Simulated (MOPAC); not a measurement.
# C3H5BrClF (SMILES CC(Cl)C(F)Br): PM6-ORG (COSMO methanol)

What is the vertical singlet–triplet gap of C3H5BrClF at PM6-ORG (COSMO methanol)? The job is set up through an ASE script.

The calculation is run with MOPAC 23.2.5.

4 further runs of the same task are left out: 2 that didn't finish, 2 set aside as unsound or not needed.

## (1) The system as given

C3H5BrClF has 11 atoms, charge 0, and is taken as a singlet. SMILES: `CC(Cl)C(F)Br`. Geometry: a rough force-field guess. This is one conformer, not always the lowest.

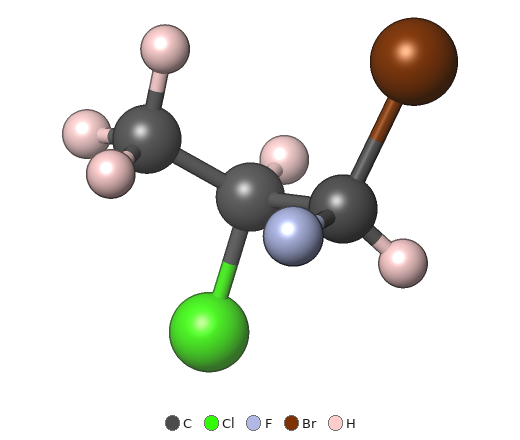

The structure, seen from a chosen angle (carbon dark grey, chlorine green, fluorine light blue, bromine brown, hydrogen pink).

## (2) A single-point energy at PM6-ORG (COSMO methanol)

The input, run.py:

```python
from ase.calculators.mopac import MOPAC
from ase import Atoms

atoms = Atoms(
    ['C', 'C', 'Cl', 'C', 'F', 'Br', 'H', 'H', 'H', 'H', 'H'],
    positions=[
        [-1.095500, -0.560700, 0.390400],
        [0.220400, -0.500600, -0.296800],
        [1.200000, -1.794900, 0.420600],
        [1.020700, 0.851200, -0.168200],
        [0.913900, 1.276600, 1.100800],
        [0.144500, 2.200800, -1.331900],
        [-1.589600, -1.496900, 0.279700],
        [-1.030200, -0.272900, 1.441300],
        [-1.816800, 0.233500, -0.030000],
        [0.115300, -0.769300, -1.327400],
        [1.982700, 0.776300, -0.457900],
    ],
)
calc = MOPAC(label="job", method="PM6-ORG", task="1SCF GRADIENTS EPS=32.6 DISP PL AUX(PRECISION=6) THREADS=1")
atoms.calc = calc
epot = atoms.get_potential_energy()
print("E =", round(epot, 6), "eV")
print("forces (eV/A):")
for sym, f in zip(atoms.get_chemical_symbols(), atoms.get_forces()):
    print(f"{sym:2s} {f[0]:10.5f} {f[1]:10.5f} {f[2]:10.5f}")
```

On the command line:

```sh
$ export ASE_MOPAC_COMMAND="mopac PREFIX.mop > /dev/null 2>&1"
$ python run.py
```

Output:

```text
E = -3.022073 eV
forces (eV/A):
C    -1.31278    2.45552   -0.00373
C     0.56836    1.21633    0.13631
Cl    0.79751   -0.45391    0.37327
C    -3.43295   -1.14837    0.29828
F     0.13212    0.25442    0.22603
Br    0.13507    0.06169    0.16294
H    -0.40946   -0.88717   -0.02355
H    -0.05779   -0.19826    0.31750
H     0.75995   -1.01208    0.36981
H     0.01960   -0.29788   -1.23394
H     2.80038    0.00973   -0.62293
```

The calculator wrote job.mop:

```
PM6-ORG 1SCF GRADIENTS EPS=32.6 DISP PL AUX(PRECISION=6) THREADS=1 RELSCF=0.0001 
Title: ASE calculation

 C  -1.0955 1 -0.5607 1 0.3904 1
 C  0.2204 1 -0.5006 1 -0.2968 1
 Cl 1.2 1 -1.7949 1 0.4206 1
 C  1.0207 1 0.8512 1 -0.1682 1
 F  0.9139 1 1.2766 1 1.1008 1
 Br 0.1445 1 2.2008 1 -1.3319 1
 H  -1.5896 1 -1.4969 1 0.2797 1
 H  -1.0302 1 -0.2729 1 1.4413 1
 H  -1.8168 1 0.2335 1 -0.03 1
 H  0.1153 1 -0.7693 1 -1.3274 1
 H  1.9827 1 0.7763 1 -0.4579 1
```

Wall time 0.28 s (1 thread of Arm Neoverse N1, shared host).

## (3) The triplet

The input, mol.xyz:

```xyz
11

C     -1.095500    -0.560700     0.390400
C      0.220400    -0.500600    -0.296800
Cl     1.200000    -1.794900     0.420600
C      1.020700     0.851200    -0.168200
F      0.913900     1.276600     1.100800
Br     0.144500     2.200800    -1.331900
H     -1.589600    -1.496900     0.279700
H     -1.030200    -0.272900     1.441300
H     -1.816800     0.233500    -0.030000
H      0.115300    -0.769300    -1.327400
H      1.982700     0.776300    -0.457900
```

The input, job.py:

```python
from ase.calculators.mopac import MOPAC
from ase.io import read

mol = read("mol.xyz")
calc = MOPAC(label="job", method="PM6-ORG", task="1SCF GRADIENTS EPS=32.6 DISP PL AUX(PRECISION=9) THREADS=1 UHF TRIPLET", charge=0)
mol.calc = calc
epot = mol.get_potential_energy()
print(f"heat of formation: {epot:.6f} eV")
print("forces (eV/A):")
for sym, f in zip(mol.get_chemical_symbols(), mol.get_forces()):
    print(f"{sym:2s} {f[0]:10.5f} {f[1]:10.5f} {f[2]:10.5f}")
```

On the command line:

```sh
$ export ASE_MOPAC_COMMAND="mopac PREFIX.mop > /dev/null 2>&1"
$ python job.py
```

Output:

```text
heat of formation: -0.486170 eV
forces (eV/A):
C    -1.35652    2.37836    0.00198
C     0.88861    1.82074    0.04891
Cl    0.93548   -0.94028    0.53567
C    -2.81216   -2.84990    0.94336
F     0.24945    0.25089    0.89579
Br   -0.94521    1.89331   -1.46096
H    -0.41538   -0.86988   -0.00533
H    -0.05174   -0.18625    0.29525
H     0.80122   -1.02132    0.37844
H     0.03908   -0.31367   -1.12830
H     2.66717   -0.16201   -0.50482
```

The calculator wrote job.mop:

```
PM6-ORG 1SCF GRADIENTS EPS=32.6 DISP PL AUX(PRECISION=9) THREADS=1 UHF TRIPLET RELSCF=0.0001 
Title: ASE calculation

 C  -1.0955 1 -0.5607 1 0.3904 1
 C  0.2204 1 -0.5006 1 -0.2968 1
 Cl 1.2 1 -1.7949 1 0.4206 1
 C  1.0207 1 0.8512 1 -0.1682 1
 F  0.9139 1 1.2766 1 1.1008 1
 Br 0.1445 1 2.2008 1 -1.3319 1
 H  -1.5896 1 -1.4969 1 0.2797 1
 H  -1.0302 1 -0.2729 1 1.4413 1
 H  -1.8168 1 0.2335 1 -0.03 1
 H  0.1153 1 -0.7693 1 -1.3274 1
 H  1.9827 1 0.7763 1 -0.4579 1
```

Wall time 2.6 s (1 thread of Arm Neoverse N1, shared host).

## (4) Results

Level: PM6-ORG (COSMO methanol).

```
                                          quantity           value
                             singlet: total energy    -51.83004 Eh
                            singlet: dipole moment          1.68 D
                              singlet: HOMO energy       -10.73 eV
                              singlet: LUMO energy        -0.60 eV
                            singlet: HOMO–LUMO gap        10.13 eV
                        singlet: dispersion energy   -93.08 kJ/mol
singlet: heat of formation at this unrelaxed shape  -69.7 kcal/mol
                 singlet: largest force on an atom      3.632 eV/Å
                             triplet: total energy    -51.73684 Eh
                            triplet: dipole moment          6.05 D
               triplet: HOMO energy (over α and β)        -8.08 eV
                        triplet: dispersion energy   -93.08 kJ/mol
triplet: heat of formation at this unrelaxed shape  -11.2 kcal/mol
                                     triplet: ⟨S²⟩           2.003
                 triplet: largest force on an atom      4.113 eV/Å
  vertical energy of the triplet above the singlet        2.536 eV
```

What this shows: At this shape the triplet lies 2.54 eV (58 kcal/mol) above the singlet. The largest force (singlet) is 3.63 eV/Å: the shape isn't a stationary point for this species at this level.
